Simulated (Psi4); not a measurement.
**UMN15-L/LANL2DZ (density fitting, core potential, Cartesian functions) run of C8H20O4W (SMILES CC[O][W]([O]CC)([O]CC)[O]CC)**

What is the vertical triplet–singlet gap of C8H20O4W at UMN15-L/LANL2DZ (density fitting, core potential, Cartesian functions)? 

The results are computed with Psi4 1.11.

## 1. The structure to begin with

The species is C8H20O4W (33 atoms), meant as a triplet with charge 0. As SMILES, `CC[O][W]([O]CC)([O]CC)[O]CC`. Geometry: a GFN2-xTB relaxation, a rough one for these elements and not checked as a minimum. This is one conformer, not always the lowest.

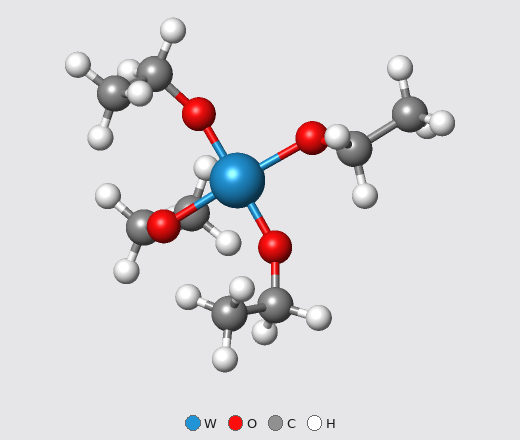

The structure, seen from a chosen angle (tungsten blue, oxygen red, carbon grey, hydrogen white).

## 2. Energy and one-electron properties at UMN15-L/LANL2DZ (density fitting, core potential, Cartesian functions)

run.py reads:

```python
import psi4

psi4.set_memory(3300000000)
psi4.set_num_threads(1)
psi4.core.set_output_file('output.dat', False)

molecule = psi4.geometry("""
0 3
W     -0.009780    -0.118030    -0.143890
O     -1.019440     1.357310    -0.119220
C     -1.252740     2.650280     0.314930
C     -0.683910     2.791800     1.729200
H     -2.335940     2.867570     0.304440
H     -0.748170     3.359100    -0.364600
H     -0.756460     3.816530     2.085140
H      0.364000     2.480540     1.698160
H     -1.231090     2.132270     2.404560
O      1.643530     1.037730     0.170060
C      2.542840     1.197860    -0.870060
C      1.920470     0.920820    -2.253920
H      3.410750     0.523470    -0.729180
H      2.927580     2.235180    -0.857940
H      2.631970     1.146670    -3.048570
H      1.034890     1.559200    -2.381630
H      1.628360    -0.142240    -2.330240
O      0.995210    -1.585760    -0.105940
C      1.958930    -2.476330     0.321190
C      2.355760    -2.098990     1.751660
H      2.838260    -2.418540    -0.344390
H      1.562340    -3.506570     0.286710
H      3.159730    -2.730650     2.121020
H      1.482680    -2.201720     2.399320
H      2.673320    -1.053940     1.756430
O     -1.633390    -1.180110    -0.630300
C     -2.897340    -1.057420    -0.074090
C     -3.933090    -1.876600    -0.853530
H     -3.208020     0.008880    -0.075190
H     -2.885980    -1.407900     0.978070
H     -4.917920    -1.770110    -0.405310
H     -3.647930    -2.925440    -0.848110
H     -3.969440    -1.534850    -1.884780
units angstrom
symmetry c1
""")

psi4.set_options({
    'basis': 'LANL2DZ',
    'reference': 'uks',
    'scf_type': 'df',
})

e_tot, wfn = psi4.energy("MN15-L", molecule=molecule, return_wfn=True)
psi4.oeprop(wfn, "WIBERG_LOWDIN_INDICES")
print('E =', round(e_tot, 9))
for k, v in sorted(psi4.core.scalar_variables().items()):
    print(f'{k:45s} {v:18.10f}')
```

Started as:

```
python run.py
```

output.dat:

```text
[...]
    !!!  WARNING: ECP capability is in beta. Please check occupations closely.  !!!
[...]
  Running in c1 symmetry.
[...]
  Nuclear repulsion = 1015.143840471250542
[...]
  Multiplicity = 3
[...]
  Nalpha       = 58
  Nbeta        = 56
[...]
    Number of basis functions: 172
[...]
   @DF-UKS iter   1:  -683.48458169105800   -4.75043e-01   8.57638e-03 ADIIS/DIIS
[...]
   @DF-UKS iter  13:  -684.70021102676856   -3.19541e-08   7.24451e-07 DIIS
[...]
   @S^2 Observed:                2.035503769E+00
[...]
    Orbital Energies [Eh]
    ---------------------
    Alpha Occupied:
       1A    -19.064881     2A    -19.061047     3A    -18.995463
       4A    -18.994591     5A    -10.211083     6A    -10.206724
       7A    -10.177643     8A    -10.166986     9A    -10.134640
      10A    -10.131937    11A    -10.127004    12A    -10.103717
      13A     -3.066153    14A     -1.759362    15A     -1.733603
      16A     -1.726370    17A     -1.075685    18A     -1.043363
      19A     -0.998361    20A     -0.985786    21A     -0.764677
      22A     -0.748870    23A     -0.737619    24A     -0.718388
      25A     -0.644287    26A     -0.611797    27A     -0.592090
      28A     -0.573704    29A     -0.513233    30A     -0.482747
      31A     -0.471220    32A     -0.469210    33A     -0.446122
      34A     -0.440439    35A     -0.432841    36A     -0.427960
[...]
  @DF-UKS Final Energy:  -684.70021102676856
   => Energetics <=
    Nuclear Repulsion Energy =           1015.1438404712505417
    One-Electron Energy =               -2971.0815768832662798
    Two-Electron Energy =                1363.0427182033013196
    DFT Exchange-Correlation Energy =     -91.8051928180541950
    Empirical Dispersion Energy =           0.0000000000000000
    VV10 Nonlocal Energy =                  0.0000000000000000
    Total Energy =                       -684.7002110267685566
[...]
 Multipole Moments:
 ------------------------------------------------------------------------------------
     Multipole            Electronic (a.u.)      Nuclear  (a.u.)        Total (a.u.)
 ------------------------------------------------------------------------------------
 L = 1.  Multiply by 2.5417464519 to convert [e a0] to [Debye]
 Dipole X            :         -0.2858522            0.7890853            0.5032331
 Dipole Y            :         -8.1261521            8.4112757            0.2851236
 Dipole Z            :         -8.9617176            9.2447248            0.2830071
 Magnitude           :                                                    0.6439193
[...]
```

The script printed:

```text
E = -684.700211027
CURRENT ENERGY                                   -684.7002110268
CURRENT REFERENCE ENERGY                         -684.7002110268
DD SOLVATION ENERGY                                 0.0000000000
DFT FUNCTIONAL TOTAL ENERGY                      -684.7002110268
DFT TOTAL ENERGY                                 -684.7002110268
DFT VV10 ENERGY                                     0.0000000000
DFT XC ENERGY                                     -91.8051928181
GRID ELECTRONS ALPHA                               57.9999721574
GRID ELECTRONS BETA                                55.9999896887
GRID ELECTRONS TOTAL                              113.9999618461
NUCLEAR REPULSION ENERGY                         1015.1438404713
ONE-ELECTRON ENERGY                             -2971.0815768833
PCM POLARIZATION ENERGY                             0.0000000000
PE ENERGY                                           0.0000000000
SCF ITERATION ENERGY                             -684.7002110268
SCF ITERATIONS                                     13.0000000000
SCF TOTAL ENERGY                                 -684.7002110268
TWO-ELECTRON ENERGY                              1363.0427182033
XC GRID RADIAL POINTS                              75.0000000000
XC GRID SPHERICAL POINTS                          302.0000000000
XC GRID TOTAL POINTS                           690942.0000000000
```

It took 2.5 min on 1 thread of Intel Xeon Platinum 8488C (Sapphire Rapids), shared host; peak memory 2.2 GiB.

## 3. The singlet, same level

c8h20o4w.xyz reads:

```xyz
33
C8H20O4W
W     -0.009780    -0.118030    -0.143890
O     -1.019440     1.357310    -0.119220
C     -1.252740     2.650280     0.314930
C     -0.683910     2.791800     1.729200
H     -2.335940     2.867570     0.304440
H     -0.748170     3.359100    -0.364600
H     -0.756460     3.816530     2.085140
H      0.364000     2.480540     1.698160
H     -1.231090     2.132270     2.404560
O      1.643530     1.037730     0.170060
C      2.542840     1.197860    -0.870060
C      1.920470     0.920820    -2.253920
H      3.410750     0.523470    -0.729180
H      2.927580     2.235180    -0.857940
H      2.631970     1.146670    -3.048570
H      1.034890     1.559200    -2.381630
H      1.628360    -0.142240    -2.330240
O      0.995210    -1.585760    -0.105940
C      1.958930    -2.476330     0.321190
C      2.355760    -2.098990     1.751660
H      2.838260    -2.418540    -0.344390
H      1.562340    -3.506570     0.286710
H      3.159730    -2.730650     2.121020
H      1.482680    -2.201720     2.399320
H      2.673320    -1.053940     1.756430
O     -1.633390    -1.180110    -0.630300
C     -2.897340    -1.057420    -0.074090
C     -3.933090    -1.876600    -0.853530
H     -3.208020     0.008880    -0.075190
H     -2.885980    -1.407900     0.978070
H     -4.917920    -1.770110    -0.405310
H     -3.647930    -2.925440    -0.848110
H     -3.969440    -1.534850    -1.884780
```

run.py reads:

```python
import psi4

psi4.set_memory(3300000000)
psi4.set_num_threads(1)
psi4.core.set_output_file('run.log', False)

with open('c8h20o4w.xyz') as f:
    atoms = ''.join(f.readlines()[2:])
molecule = psi4.geometry('0 1\n' + atoms + 'symmetry c1')

psi4.set_options({
    'basis': 'LANL2DZ',
    'reference': 'uks',
    'scf_type': 'df',
})

energy_value, wavefunction = psi4.energy("mn15-l", return_wfn=True)
psi4.oeprop(wavefunction, "WIBERG_LOWDIN_INDICES")
print(f'total energy {energy_value:.8f} hartree = {energy_value * 27.211386:.5f} eV')
for k, v in sorted(psi4.core.scalar_variables().items()):
    print(f'{k:45s} {v:18.10f}')
```

Started as:

```
python run.py
```

run.log:

```text
[...]
    !!!  WARNING: ECP capability is in beta. Please check occupations closely.  !!!
[...]
  Running in c1 symmetry.
[...]
  Nuclear repulsion = 1015.143840471250542
[...]
  Multiplicity = 1
[...]
  Nalpha       = 57
  Nbeta        = 57
[...]
    Number of basis functions: 172
[...]
   @DF-UKS iter   1:  -683.44998703265355   -4.40449e-01   8.59362e-03 ADIIS/DIIS
[...]
   @DF-UKS iter  11:  -684.68801878463364   -3.89879e-08   7.38118e-07 DIIS
[...]
   @S^2 Observed:                2.060573934E-13
[...]
    Orbital Energies [Eh]
    ---------------------
    Alpha Occupied:
       1A    -19.066255     2A    -19.062677     3A    -19.026824
       4A    -19.016709     5A    -10.209030     6A    -10.205628
       7A    -10.186313     8A    -10.181635     9A    -10.130913
      10A    -10.124672    11A    -10.124277    12A    -10.112105
      13A     -3.059295    14A     -1.748656    15A     -1.728359
      16A     -1.700601    17A     -1.077116    18A     -1.045094
      19A     -1.019120    20A     -1.007853    21A     -0.762481
      22A     -0.746982    23A     -0.736120    24A     -0.729820
      25A     -0.642064    26A     -0.610230    27A     -0.596182
      28A     -0.585246    29A     -0.511799    30A     -0.482636
      31A     -0.470629    32A     -0.468481    33A     -0.458859
      34A     -0.444104    35A     -0.439182    36A     -0.432916
[...]
  @DF-UKS Final Energy:  -684.68801878463364
   => Energetics <=
    Nuclear Repulsion Energy =           1015.1438404712505417
    One-Electron Energy =               -2970.5560478699599116
    Two-Electron Energy =                1362.4180986010080687
    DFT Exchange-Correlation Energy =     -91.6939099869323258
    Empirical Dispersion Energy =           0.0000000000000000
    VV10 Nonlocal Energy =                  0.0000000000000000
    Total Energy =                       -684.6880187846336412
[...]
 Multipole Moments:
 ------------------------------------------------------------------------------------
     Multipole            Electronic (a.u.)      Nuclear  (a.u.)        Total (a.u.)
 ------------------------------------------------------------------------------------
 L = 1.  Multiply by 2.5417464519 to convert [e a0] to [Debye]
 Dipole X            :         -0.5058934            0.7890853            0.2831920
 Dipole Y            :         -8.1957703            8.4112757            0.2155054
 Dipole Z            :         -9.0763040            9.2447248            0.1684207
 Magnitude           :                                                    0.3937078
[...]
```

Standard output:

```text
total energy -684.68801878 hartree = -18631.30997 eV
CURRENT ENERGY                                   -684.6880187846
CURRENT REFERENCE ENERGY                         -684.6880187846
DD SOLVATION ENERGY                                 0.0000000000
DFT FUNCTIONAL TOTAL ENERGY                      -684.6880187846
DFT TOTAL ENERGY                                 -684.6880187846
DFT VV10 ENERGY                                     0.0000000000
DFT XC ENERGY                                     -91.6939099869
GRID ELECTRONS ALPHA                               56.9999731919
GRID ELECTRONS BETA                                56.9999731919
GRID ELECTRONS TOTAL                              113.9999463838
NUCLEAR REPULSION ENERGY                         1015.1438404713
ONE-ELECTRON ENERGY                             -2970.5560478700
PCM POLARIZATION ENERGY                             0.0000000000
PE ENERGY                                           0.0000000000
SCF ITERATION ENERGY                             -684.6880187846
SCF ITERATIONS                                     11.0000000000
SCF TOTAL ENERGY                                 -684.6880187846
TWO-ELECTRON ENERGY                              1362.4180986010
XC GRID RADIAL POINTS                              75.0000000000
XC GRID SPHERICAL POINTS                          302.0000000000
XC GRID TOTAL POINTS                           690942.0000000000
```

Run time: 2.3 min. Hardware: 1 thread of Intel Xeon Platinum 8488C (Sapphire Rapids), shared host; peak memory 2.2 GiB.

## 4. What came out

At UMN15-L/LANL2DZ (density fitting, core potential, Cartesian functions):

```
                                        quantity          value
                           triplet: total energy  -684.70021 Eh
                          triplet: dipole moment         1.64 D
     triplet: HOMO energy (highest over α and β)       -4.03 eV
      triplet: LUMO energy (lowest over α and β)       -2.44 eV
                                   triplet: ⟨S²⟩          2.036
                           singlet: total energy  -684.68802 Eh
                          singlet: dipole moment         1.00 D
                            singlet: HOMO energy       -4.32 eV
                            singlet: LUMO energy       -2.97 eV
                          singlet: HOMO–LUMO gap        1.36 eV
vertical energy of the singlet above the triplet       0.332 eV
```

**Reading.** At this shape the singlet lies 0.33 eV (32.0 kJ/mol) above the triplet.
